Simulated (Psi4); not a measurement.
Geometry relaxation, with input and output: MoF₆ (part 1 of 4)

- system: MoF₆ (molybdenum hexafluoride)
- method: B3LYP/def2-SVPD, RKS (Psi4 1.11)

The run did not end well. The geometry comes from this level: PBE0-D4/def2-TZVP.

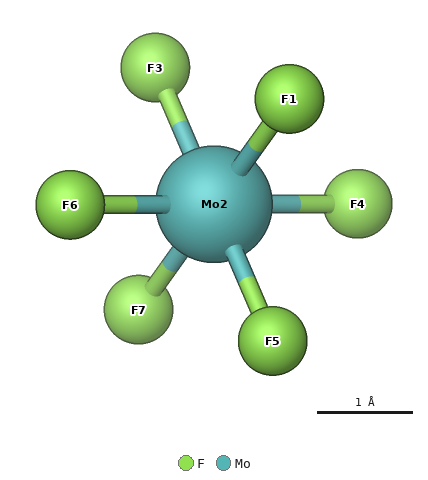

The starting structure (ball-and-stick view, seen at a tilt; atoms are numbered from 1 in the order of the input). Sticks mark near contacts.

**The input (job.inp)**
```
memory 1600 mb

molecule mol {
  F     -0.925160    -0.042080     1.563080
  Mo     0.000010    -0.000010    -0.000020
  F      1.418590    -0.786180     0.818850
  F     -0.657190    -1.637440    -0.433480
  F     -1.418950     0.786070    -0.818310
  F      0.657480     1.637440     0.432970
  F      0.925220     0.042200    -1.563080
  symmetry c1
}

set basis def2-SVPD

opt('b3lyp')
print_variables()
```

Run on 1 thread of Intel Xeon (Granite Rapids), 64 GiB of memory available, shared host.

Launched with:
```bash
psi4 -i job.inp -o job.out -n 1
```

**What the program printed**
```
Psi4 1.11 release

gradient() will perform analytic gradient computation.

   => Loading Basis Set <=

    Name: DEF2-SVPD
    Role: ORBITAL
    Keyword: BASIS

    !!!  WARNING: ECP capability is in beta. Please check occupations closely.  !!!

         ---------------------------------------------------------
                                   SCF
                              RKS Reference
                        1 Threads,   1525 MiB Core
         ---------------------------------------------------------

  ==> Geometry <==

    Molecular point group: c1
    Full point group: C1

    Geometry (in Angstrom), charge = 0, multiplicity = 1:

       Center              X                  Y                   Z               Mass
    ------------   -----------------  -----------------  -----------------  -----------------
         F           -0.925163723858    -0.042076276142     1.563086551125    18.998403162730
         MO           0.000006276142    -0.000006276142    -0.000013448875    97.905404820000
         F            1.418586276142    -0.786176276142     0.818856551125    18.998403162730
         F           -0.657193723858    -1.637436276142    -0.433473448875    18.998403162730
         F           -1.418953723858     0.786073723858    -0.818303448875    18.998403162730
         F            0.657476276142     1.637443723858     0.432976551125    18.998403162730
         F            0.925216276142     0.042203723858    -1.563073448875    18.998403162730

  Running in c1 symmetry.

  Rotational constants: A =      0.06720  B =      0.06720  C =      0.06720 [cm^-1]
  Rotational constants: A =   2014.64411  B =   2014.64010  C =   2014.63945 [MHz]
  Nuclear repulsion =  455.764964202258398

  Charge       = 0
  Multiplicity = 1
  Electrons    = 68
  Nalpha       = 34
  Nbeta        = 34

  ==> Algorithm <==

  SCF Algorithm Type is DF.
  DIIS enabled.
  MOM disabled.
  Fractional occupation disabled.
  Guess Type is SAD.
  Energy threshold   = 1.00e-08
  Density threshold  = 1.00e-08
  Integral threshold = 1.00e-12

  ==> Primary Basis <==

  Basis Set: DEF2-SVPD
    Blend: DEF2-SVPD
    Number of shells: 66
    Number of basis functions: 172
    Number of Cartesian functions: 189
    Spherical Harmonics?: true
    Max angular momentum: 3

  Core potential: DEF2-SVPD
    Number of shells: 4
    Number of ECP primitives: 14
    Number of ECP core electrons: 28
    Max angular momentum: 3

  ==> DFT Potential <==

   => LibXC <=

    Version 7.1.2

   => Composite Functional: B3LYP <=

    B3LYP Hyb-GGA Exchange-Correlation Functional

    Deriv               =              1
    GGA                 =           TRUE
    Meta                =          FALSE

    Exchange Hybrid     =           TRUE
    MP2 Hybrid          =          FALSE

   => Exchange Functionals <=

    0.0800   Slater exchange
    0.7200         Becke 88

   => Exact (HF) Exchange <=

    0.2000               HF

   => Correlation Functionals <=

    0.1900   Vosko, Wilk & Nusair (VWN5_RPA)
    0.8100   Lee, Yang & Parr

   => LibXC Density Thresholds  <==

    XC_HYB_GGA_XC_B3LYP:  1.00E-15

   => Molecular Quadrature <=

    Radial Scheme          =       TREUTLER
    Pruning Scheme         =           NONE
    Nuclear Scheme         =       TREUTLER

    Blocking Scheme        =         OCTREE
    BS radius alpha        =              1
    Pruning alpha          =              1
    Radial Points          =             75
    Spherical Points       =            302
    Total Points           =         152308
    Total Blocks           =           1226
    Max Points             =            256
    Max Functions          =            168
    Weights Tolerance      =       1.00E-15

   => Loading Basis Set <=

    Name: (DEF2-SVPD AUX)
    Role: JKFIT
    Keyword: DF_BASIS_SCF

  ==> Integral Setup <==

  DFHelper Memory: AOs need 0.169 GiB; user supplied 0.509 GiB.
  SCF_SUBTYPE=INCORE selected. In-core MEM_DF algorithm will be used.
  Using in-core AOs.

  ==> MemDFJK: Density-Fitted J/K Matrices <==

    J tasked:                   Yes
    K tasked:                   Yes
    wK tasked:                   No
    Memory [MiB]:               521
    Algorithm:                 Core
    Schwarz Cutoff:           1E-12
    Mask sparsity (%):       1.1831
    Fitting Condition:        1E-10

   => Auxiliary Basis Set <=

  Basis Set: (DEF2-SVPD AUX)
    Blend: DEF2-UNIVERSAL-JKFIT
    Number of shells: 199
    Number of basis functions: 717
    Number of Cartesian functions: 942
    Spherical Harmonics?: true
    Max angular momentum: 6

  Cached 100.0% of DFT collocation blocks in 0.608 [GiB].

  Minimum eigenvalue in the overlap matrix is 5.4727581435E-04.
  Reciprocal condition number of the overlap matrix is 6.6347795540E-05.
    Using symmetric orthogonalization.

  ==> Pre-Iterations <==

  SCF Guess: Superposition of Atomic Densities via on-the-fly atomic UHF (no occupation information).

   -------------------------
    Irrep   Nso     Nmo
   -------------------------
     A        172     172
   -------------------------
    Total     172     172
   -------------------------

  ==> Iterations <==

                           Total Energy        Delta E     RMS |[F,P]|

   @DF-RKS iter SAD:  -666.14047918220967   -6.66140e+02   0.00000e+00
   @DF-RKS iter   1:  -666.13721702667954    3.26216e-03   8.73388e-03 DIIS/ADIIS
   @DF-RKS iter   2:  -655.03981405791831    1.10974e+01   2.90415e-02 DIIS/ADIIS
   @DF-RKS iter   3:  -666.91305853849099   -1.18732e+01   3.89661e-03 DIIS/ADIIS
   @DF-RKS iter   4:  -666.95504656696596   -4.19880e-02   3.08480e-03 DIIS/ADIIS
   @DF-RKS iter   5:  -667.05334170188337   -9.82951e-02   4.50680e-04 DIIS/ADIIS
   @DF-RKS iter   6:  -667.05578112099761   -2.43942e-03   9.30015e-05 DIIS
   @DF-RKS iter   7:  -667.05579882588972   -1.77049e-05   8.03319e-05 DIIS
   @DF-RKS iter   8:  -667.05586570558762   -6.68797e-05   5.90691e-06 DIIS
   @DF-RKS iter   9:  -667.05586584993057   -1.44343e-07   4.97498e-06 DIIS
   @DF-RKS iter  10:  -667.05586611153478   -2.61604e-07   7.33556e-07 DIIS
   @DF-RKS iter  11:  -667.05586611855142   -7.01664e-09   1.31801e-07 DIIS
   @DF-RKS iter  12:  -667.05586611876845   -2.17028e-10   1.38794e-08 DIIS
   @DF-RKS iter  13:  -667.05586611877072   -2.27374e-12   3.88778e-09 DIIS
  Energy and wave function converged.

  ==> Post-Iterations <==

   Electrons on quadrature grid:
      Ntotal   =   68.0000883862 ; deviation = 8.839e-05

    Orbital Energies [Eh]
    ---------------------

    Doubly Occupied:

       1A    -24.765003     2A    -24.764972     3A    -24.764616
       4A    -24.764517     5A    -24.764484     6A    -24.764392
       7A     -2.857065     8A     -1.852057     9A     -1.852042
      10A     -1.852024    11A     -1.230212    12A     -1.229677
      13A     -1.229556    14A     -1.191558    15A     -1.191438
      16A     -1.191315    17A     -0.613689    18A     -0.613646
      19A     -0.583871    20A     -0.583833    21A     -0.583792
      22A     -0.552480    23A     -0.509294    24A     -0.509234
      25A     -0.509215    26A     -0.487901    27A     -0.487653
      28A     -0.487555    29A     -0.486559    30A     -0.486487
      31A     -0.486432    32A     -0.462258    33A     -0.462192
      34A     -0.462182

    Virtual:

      35A     -0.221942    36A     -0.221934    37A     -0.221920
      38A     -0.108004    39A     -0.038135    40A     -0.035607
      41A     -0.006436    42A      0.031803    43A      0.032597
      44A      0.033133    45A      0.037695    46A      0.123444
      47A      0.125121    48A      0.129654    49A      0.133318
      50A      0.147552    51A      0.172908    52A      0.182863
      53A      0.201555    54A      0.205277    55A      0.209847
      56A      0.213140    57A      0.218368    58A      0.221033
      59A      0.228238    60A      0.256219    61A      0.275557
      62A      0.282657    63A      0.296906    64A      0.304517
      65A      0.305373    66A      0.331261    67A      0.337680
      68A      0.376395    69A      0.408030    70A      0.410072
      71A      0.434926    72A      0.435210    73A      0.438557
      74A      0.497261    75A      0.505456    76A      0.523271
      77A      0.533548    78A      0.540630    79A      0.540798
      80A      0.541867    81A      0.555854    82A      0.612439
      83A      0.629553    84A      0.629999    85A      0.632390
      86A      0.676214    87A      0.717297    88A      0.717332
      89A      0.759038    90A      0.759873    91A      0.762518
      92A      0.770243    93A      0.811406    94A      0.812921
      95A      0.820852    96A      0.834357    97A      0.850564
      98A      0.855413    99A      0.865542   100A      0.867699
     101A      0.870769   102A      0.874002   103A      0.881579
     104A      0.884611   105A      0.939483   106A      0.946191
     107A      0.982278   108A      1.032459   109A      1.104687
     110A      1.188928   111A      1.190399   112A      1.191209
     113A      1.266963   114A      1.328944   115A      1.335257
     116A      1.348553   117A      1.496753   118A      1.496803
     119A      1.496820   120A      1.556701   121A      1.645121
     122A      1.645245   123A      1.645393   124A      1.735546
     125A      1.785688   126A      1.788141   127A      1.798619
     128A      1.804390   129A      1.818755   130A      1.836772
     131A      1.837084   132A      1.838816   133A      1.858979
     134A      1.944172   135A      1.977506   136A      2.300839
     137A      2.324395   138A      2.515226   139A      2.515320
     140A      2.515437   141A      2.543914   142A      3.188404
     143A      3.255141   144A      3.255217   145A      3.255253
     146A      3.258937   147A      3.260557   148A      3.300953
     149A      3.301039   150A      3.303431   151A      3.303547
     152A      3.303645   153A      3.350183   154A      3.353784
     155A      3.354366   156A      3.354498   157A      3.354552
     158A      3.355313   159A      3.357192   160A      3.371999
     161A      3.372646   162A      3.372694   163A      3.374517
     164A      3.375608   165A      3.386834   166A      3.387498
     167A      3.388035   168A      3.427376   169A      3.694169
     170A      3.696374   171A      3.699916   172A     39.050257

    Final Occupation by Irrep:
              A
    DOCC [    34 ]
    NA   [    34 ]
    NB   [    34 ]

  @DF-RKS Final Energy:  -667.05586611877072

   => Energetics <=

    Nuclear Repulsion Energy =            455.7649642022583976
    One-Electron Energy =               -1857.5601106754679677
    Two-Electron Energy =                 791.7575817365909643
    DFT Exchange-Correlation Energy =     -57.0183013821520674
    Empirical Dispersion Energy =           0.0000000000000000
    VV10 Nonlocal Energy =                  0.0000000000000000
    Total Energy =                       -667.0558661187707230

Computation Completed

Properties will be evaluated at   0.000000,   0.000000,   0.000000 [a0]

Properties computed using the SCF density matrix

 Multipole Moments:

 ------------------------------------------------------------------------------------
     Multipole            Electronic (a.u.)      Nuclear  (a.u.)        Total (a.u.)
 ------------------------------------------------------------------------------------

 L = 1.  Multiply by 2.5417464519 to convert [e a0] to [Debye]
 Dipole X            :          0.0009220           -0.0003840            0.0005380
 Dipole Y            :          0.0003741            0.0003840            0.0007582
 Dipole Z            :         -0.0016635            0.0008229           -0.0008406
 Magnitude           :                                                    0.0012533

 ------------------------------------------------------------------------------------

	total time  =         11 seconds =       0.18 minutes

         ------------------------------------------------------------
                                   SCF GRAD
         ------------------------------------------------------------

  ==> Geometry <==

    Molecular point group: c1
    Full point group: C1

    Geometry (in Angstrom), charge = 0, multiplicity = 1:

       Center              X                  Y                   Z               Mass
    ------------   -----------------  -----------------  -----------------  -----------------
         F           -0.925163723858    -0.042076276142     1.563086551125    18.998403162730
         MO           0.000006276142    -0.000006276142    -0.000013448875    97.905404820000
         F            1.418586276142    -0.786176276142     0.818856551125    18.998403162730
         F           -0.657193723858    -1.637436276142    -0.433473448875    18.998403162730
         F           -1.418953723858     0.786073723858    -0.818303448875    18.998403162730
         F            0.657476276142     1.637443723858     0.432976551125    18.998403162730
         F            0.925216276142     0.042203723858    -1.563073448875    18.998403162730

  Nuclear repulsion =  455.764964202258398

  ==> Basis Set <==

  Basis Set: DEF2-SVPD
    Blend: DEF2-SVPD
    Number of shells: 66
    Number of basis functions: 172
    Number of Cartesian functions: 189
    Spherical Harmonics?: true
    Max angular momentum: 3

  Core potential: DEF2-SVPD
    Number of shells: 4
    Number of ECP primitives: 14
    Number of ECP core electrons: 28
    Max angular momentum: 3

  ==> DFJKGrad: Density-Fitted SCF Gradients <==

    Gradient:                    1
    J tasked:                  Yes
    K tasked:                  Yes
    wK tasked:                  No
    Integrals threads:           1
    Memory [MiB]:             1144
    Schwarz Cutoff:          1E-12
    Fitting Condition:       1E-10

   => Auxiliary Basis Set <=

  Basis Set: (DEF2-SVPD AUX)
    Blend: DEF2-UNIVERSAL-JKFIT
    Number of shells: 199
    Number of basis functions: 717
    Number of Cartesian functions: 942
    Spherical Harmonics?: true
    Max angular momentum: 6

   => Molecular Quadrature <=

    Radial Scheme          =       TREUTLER
    Pruning Scheme         =           NONE
    Nuclear Scheme         =       TREUTLER

    Blocking Scheme        =         OCTREE
    BS radius alpha        =              1
    Pruning alpha          =              1
    Radial Points          =             75
    Spherical Points       =            302
    Total Points           =         152308
    Total Blocks           =           1226
    Max Points             =            256
    Max Functions          =            168
    Weights Tolerance      =       1.00E-15
```

Cost: the Psi4 run behind this (7 atoms in its input) lasted 7.7 min of wall time on one thread of Intel Xeon 6975P-C (Granite Rapids). The machine was shared with other jobs.
